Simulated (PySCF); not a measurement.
# C$_{5}$H$_{8}$Si: excited-state calculation

C$_{5}$H$_{8}$Si, SMILES C#CC1([SiH3])CC1, computed with TDDFT BLYP/3-21G, vertical, gas phase, core orbitals frozen in the response (PySCF 2.14.0).

The geometry comes from this level: GFN2-xTB. It belongs to a series of runs on one base structure; here: BLYP/3-21G; 25 states.

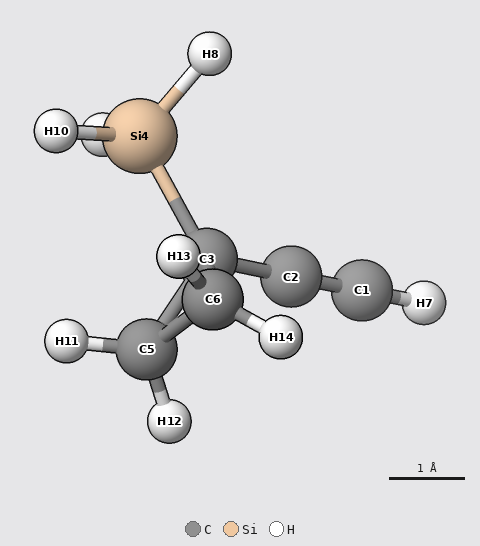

Figure 1. The structure (ball-and-stick view, seen at a tilt; atoms are numbered from 1 in the order of the input). Bond lengths as drawn: C–C 1.20 to 1.51 Å, C–H 1.05 to 1.08 Å, C–Si 1.89 Å and H–Si 1.46 to 1.47 Å.

## Input file
```
{"job": {"kind": "uv", "xc": "BLYP", "basis": "3-21G", "nstates": 25, "ntriplets": 5, "tda": false}, "charge": 0, "multiplicity": 1}
C      1.877745     1.530219    -1.147599
C      1.051859     0.835363    -0.625871
C      0.056684     0.016814    -0.012225
Si    -1.727774     0.429975    -0.493455
C      0.431801    -1.423704     0.253847
C      0.346947    -0.465756     1.391264
H      2.602246     2.136455    -1.602632
H     -2.017904     1.808834    -0.097796
H     -1.879957     0.258755    -1.939104
H     -2.601447    -0.502089     0.225577
H     -0.337401    -2.175539     0.153118
H      1.410352    -1.755477    -0.062083
H     -0.480978    -0.553405     2.079535
H      1.267149    -0.140917     1.855257
```

The first line tells a small driver script what to run in PySCF; the rest is the geometry in Å.

Machine: 1 CPU thread, shared host.

Launch command:
```bash
OMP_NUM_THREADS=1 python <driver script> task.json out
```

## The program's output
```
coarse grid: 12016 points
cycle   1  E = -481.9001122072  dE =  3.486e-01  |g| = 4.293e-01  |ddm| = 4.021e+00
cycle   2  E = -481.8785606129  dE =  2.155e-02  |g| = 5.134e-01  |ddm| = 1.187e+00
cycle   3  E = -481.9520837788  dE = -7.352e-02  |g| = 6.150e-02  |ddm| = 7.567e-01
cycle   4  E = -481.9529364890  dE = -8.527e-04  |g| = 2.879e-02  |ddm| = 1.367e-01
cycle   5  E = -481.9530623406  dE = -1.259e-04  |g| = 2.026e-02  |ddm| = 4.523e-02
cycle   6  E = -481.9531670078  dE = -1.047e-04  |g| = 2.176e-03  |ddm| = 1.964e-02
cycle   7  E = -481.9531684622  dE = -1.454e-06  |g| = 3.511e-04  |ddm| = 4.790e-03
final grid: 110944 points
cycle   8  E = -481.9936612203  dE = -1.707e-05  |g| = 4.669e-03  |ddm| = 2.474e-02
cycle   9  E = -481.9936583763  dE =  2.844e-06  |g| = 5.682e-03  |ddm| = 1.347e-02
cycle  10  E = -481.9936670542  dE = -8.678e-06  |g| = 1.478e-03  |ddm| = 9.075e-03
cycle  11  E = -481.9936675745  dE = -5.204e-07  |g| = 5.411e-04  |ddm| = 1.892e-03
cycle  12  E = -481.9936676481  dE = -7.357e-08  |g| = 9.858e-05  |ddm| = 6.573e-04
cycle  13  E = -481.9936676508  dE = -2.698e-09  |g| = 1.120e-05  |ddm| = 1.347e-04
cycle  14  E = -481.9936676508  dE = -4.366e-11  |g| = 2.692e-06  |ddm| = 1.990e-05
```

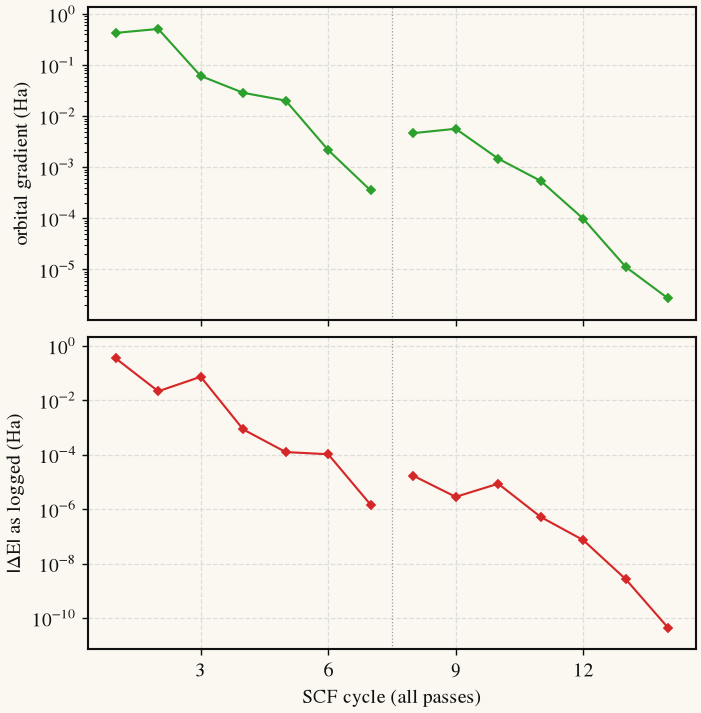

Figure 2. Convergence of the self-consistent field: orbital gradient and size of the energy change against the SCF cycle. The dotted line marks the change from a coarse to the final integration grid. The first 7 cycles use a coarse grid, the final grid takes over at cycle 8, and the field converges after 14 cycles in all.

```
converged SCF energy = -481.9936676508

Static polarisability (au): isotropic 64.201, principal 48.978 59.433 84.191

Singlet excitations
state   eV       nm        f      main configurations
  1   6.1252    202.4   0.00111   H->L 0.99
  2   6.4673    191.7   0.05477   H-1->L 0.86, H->L+1 0.10
  3   6.7624    183.3   0.00002   H->L+2 0.82, H-1->L+1 0.18
  4   6.9057    179.5   0.00684   H-1->L+2 0.63, H->L+1 0.36
  5   6.9354    178.8   0.00361   H-1->L+1 0.81, H->L+2 0.18
  6   7.5474    164.3   0.01760   H->L+3 0.93
  7   7.7194    160.6   0.00004   H-1->L+3 0.99
  8   8.0419    154.2   0.05234   H-2->L 0.85
  9   8.1411    152.3   0.00007   H->L+4 0.97
 10   8.1529    152.1   0.10846   H-1->L+4 0.61, H->L+1 0.13, H-2->L 0.08
 11   8.3093    149.2   0.00076   H-3->L 0.93
 12   8.4757    146.3   0.00206   H->L+5 0.94
 13   8.5978    144.2   0.04067   H-1->L+5 0.49, H-2->L+2 0.24, H-1->L+4 0.16
 14   8.6658    143.1   0.00503   H-2->L+1 0.87
 15   8.6762    142.9   0.02978   H-2->L+2 0.46, H-1->L+5 0.38, H-4->L 0.09
 16   8.8455    140.2   0.15352   H-3->L+1 0.69
 17   8.9054    139.2   0.00293   H-3->L+2 0.98
 18   9.1023    136.2   0.07338   H->L+8 0.41, H-5->L 0.15, H-1->L+7 0.11
 19   9.1574    135.4   0.00520   H->L+7 0.86, H->L+6 0.09
 20   9.1739    135.1   0.01914   H-5->L 0.78
 21   9.2591    133.9   0.15938   H-4->L 0.71
 22   9.2838    133.5   0.00255   H->L+6 0.82, H->L+7 0.10
 23   9.3306    132.9   0.00431   H-6->L 0.87
 24   9.3462    132.7   0.00781   H-1->L+7 0.63, H->L+8 0.22, H-1->L+6 0.09
 25   9.4376    131.4   0.00173   H-7->L 0.36, H-2->L+3 0.32, H-4->L+1 0.24

Triplet excitations (Tamm-Dancoff, eV): 5.5251 5.8213 5.9140 6.3519 6.5520
```

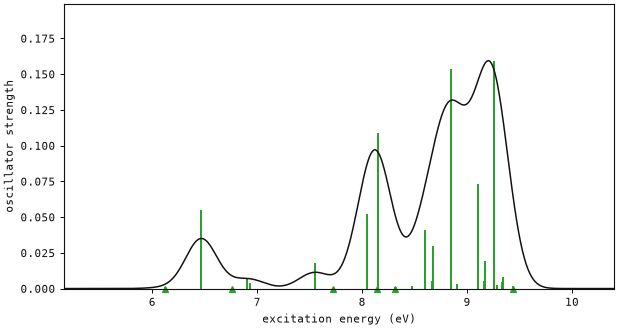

Figure 3. Computed excitations as sticks (degenerate states added up, dark ones marked on the axis), with a Gaussian envelope of 0.35 eV full width at half maximum, scaled to the tallest. Of the 25 states the lowest lies at 6.13 eV (f = 0.001); the strongest line is at 9.26 eV, or 134 nm (f = 0.159).

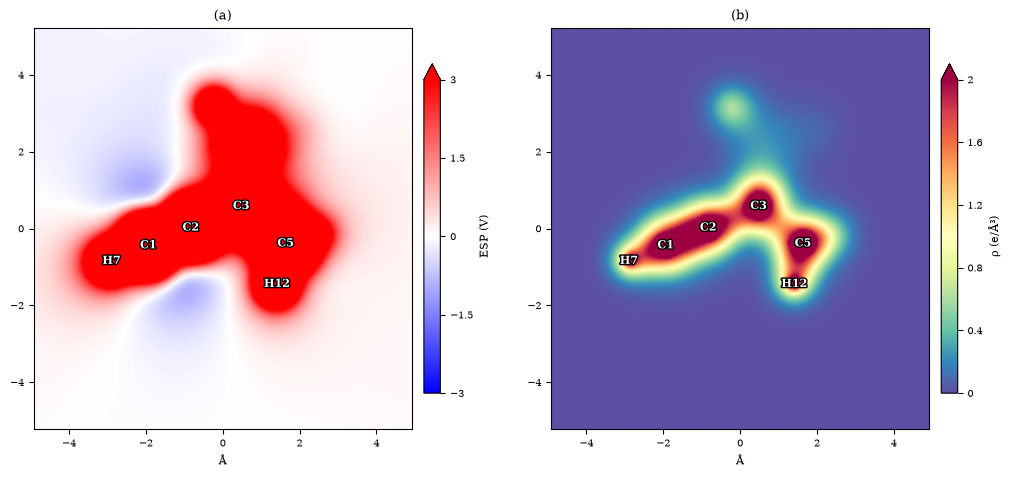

Figure 4. (a) molecular electrostatic potential; (b) electron density on the plane of atoms C3, C5 and H12. The section cuts through C and H sites. C–C (1.20 Å): ρ at the midpoint is about 2.7 e/Å³. C–H (1.05 Å): ρ is about 2 e/Å³ halfway.

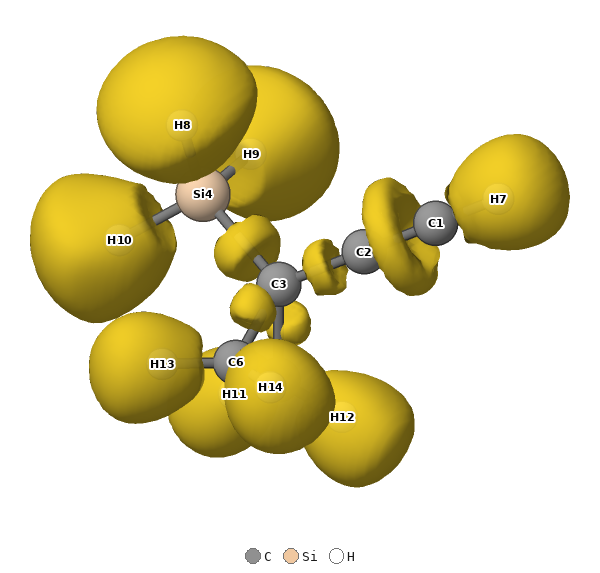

Figure 5. Isosurface of the electron localisation function at 0.8 (yellow), seen at a tilt. Only the valence region is drawn (cores and ρ < 0.01 e/Å³ removed). Along the contacts the grid gives the following. C–C (1.20 Å): the ELF peaks at about 0.85 between the atoms; a multiple bond by its length, whose ELF region spreads away from the axis.

## Results in brief

- outcome: converged
- total energy: −481.993668 hartree
- HOMO: −5.65 eV
- LUMO: 0.44 eV
- dipole moment: 0.89 D
- mean polarisability: 64.20 a.u.
- lowest singlet excitation: 6.13 eV
- wall time: 35 s
- peak memory: 0.4 GiB

## Remarks

Settings chosen away from the usual ones: BLYP/3-21G; 25 states.

Hardware used: one thread of AMD EPYC 7571. The machine was shared with other jobs.
